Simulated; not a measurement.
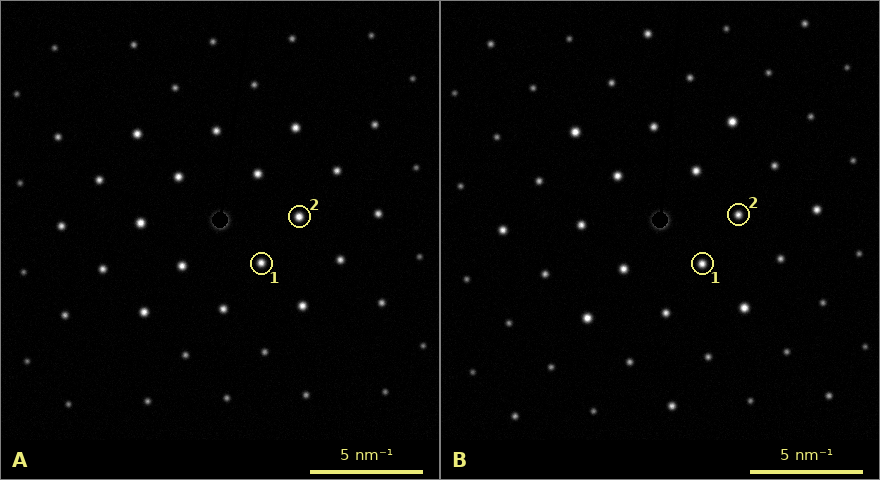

Kinematic electron diffraction patterns (200 kV, B = 0.5 Å², same scale) along [011] of the run's own cell, for the start and the end of one relaxation of NbNO3 with the program, DFT, PAW plane waves, pbe. k mesh 5×5×5. The start is a generated model structure, and the relaxation ends in the nearest stationary point of its symmetry, not necessarily the ground state. Spot 1 is -1 0 0 and spot 2 is 0 -1 1 in both.

Start structure:

```
Nb N O
1.0
     1.94579   -4.36520    0.00000
     0.00000    2.61627   -3.99952
     5.86934    0.00000    0.00000
Nb N O
2 2 6
Direct
  0.00000 0.00000 0.00000
  0.00000 0.50000 0.50000
  0.50000 0.75000 0.75000
  0.50000 0.25000 0.25000
  0.98600 0.75000 0.75000
  0.50000 0.23600 0.75000
  0.01400 0.26400 0.75000
  0.01400 0.25000 0.25000
  0.50000 0.76400 0.25000
  0.98600 0.73600 0.25000
```

> Which pattern belongs to the start structure, and which to the relaxed one?

B is the start: its cell gives d(1) = 3.653 Å, d(2) = 2.833 Å and an angle of 49.8°. A is the relaxed structure, with d(1) = 3.735 Å (+2.3 %), d(2) = 2.811 Å (-0.8 %) and 48.4°.

> Name reflections whose intensity changes strongly on relaxation.

3 -3 3 fades out of sight; 4 -2 2 goes from 33 to 9.2 % of the strongest spot; 2 1 -1 goes from 7.5 to 18 % of the strongest spot; 0 1 -1 goes from 51 to 100 % of the strongest spot.

> Summarise the relaxation behind the change.

The volume changed by +4.1 % to 10.66 Å³ an atom; with the mean shift removed, the atoms moved by up to 0.63 Å relative to the cell; the space group stayed R-3c (No. 167); the free energy fell by 600 meV an atom. Relaxed cell: a = 4.998 Å, b = 4.998 Å, c = 5.712 Å, α = 90.00°, β = 64.05°, γ = 120.00°.

The run behind this (10 atoms in its input) took 84 s (wall time) on 2 threads (processor not recorded). Launch command: `dft run input.yaml --threads 2 --pin off --max-ram 3584MiB --backend cpu --events-out ev --progress --plain --runs-dir out`. The program was a development build.
